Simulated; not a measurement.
# Single-point calculation, with input and output: BNH6

The run: single-point calculation of BNH6. Method and program: SVWN5/def2-SVP, RKS.

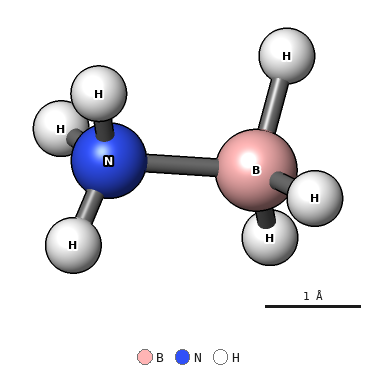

**Figure 1.** The structure as given in the input (ball-and-stick view, seen at a tilt).

## Input
```yaml
crystal:
  periodic: [false, false, false]
  atoms:
    - {symbol: B, position_ang: [1.944440, -0.043000, -0.247080]}
    - {symbol: "N", position_ang: [1.147410, -0.237940, -1.615120]}
    - {symbol: H, position_ang: [2.561240, -1.018750, -0.003080]}
    - {symbol: H, position_ang: [2.574270, 0.953790, -0.289710]}
    - {symbol: H, position_ang: [1.017680, 0.092230, 0.642120]}
    - {symbol: H, position_ang: [0.558790, 0.584390, -1.764040]}
    - {symbol: H, position_ang: [0.526540, -1.043690, -1.508890]}
    - {symbol: H, position_ang: [1.774880, -0.374080, -2.401460]}
basis:
  gaussian:
    orbitals: def2-SVP
    ghost_atoms: [{symbol: Al, position_ang: [-1.457930, 0.177690, 1.178770]}, {symbol: Cl, position_ang: [-1.888420, -1.700170, 0.435540]}, {symbol: Cl, position_ang: [-1.884410, 1.748800, -0.091180]}, {symbol: H, position_ang: [-1.802530, 0.405290, 2.652760]}]
hamiltonian:
  xc: {name: SVWN5}
```

Hardware: 1 thread of Intel Xeon @ 2.70GHz, 189 GiB of memory available, shared host.

Launched with:
```bash
dft run in.yaml --threads 1 --pin off --max-ram 2610MiB --events-out events.jsonl --progress --plain --runs-dir runs
```

## Output
```
Functional definition: SVWN5
  name "SVWN5"
  exchange = slater_x
  correlation = vwn5_c
1169 factors; their error is unknown
mean field evaluation 1: about -2233.3185 eV, gradient 5.4e1 eV
mean field evaluation 2: about -2223.5620 eV, gradient 8.4e1 eV
mean field evaluation 4: about -2240.8082 eV, gradient 3.7e0 eV
mean field evaluation 8: about -2240.8206 eV, gradient 2.7e-2 eV
mean field -2240.82058908 eV, -82.3486377658 hartree, gradient 4.0e-5 eV, S^2 0.000000; 0 other end points of the search recorded, 0 dependent functions left out
reference -2240.82063326 eV, -82.3486393895 hartree; 9, 9 occupied and 108, 108 virtual orbitals, 1169 factors
Total energy: -2240.82063326 eV, -82.3486393895 hartree
```

## Key numbers

```json
{"quantity": "outcome", "value": "converged"}
{"quantity": "total energy", "value": "−82.348639 hartree"}
{"quantity": "basis functions", "value": "117"}
{"quantity": "SCF solution under orbital rotations", "value": "stable"}
{"quantity": "wall time", "value": "1.3 s"}
{"quantity": "peak memory", "value": "0.14 GiB"}
```
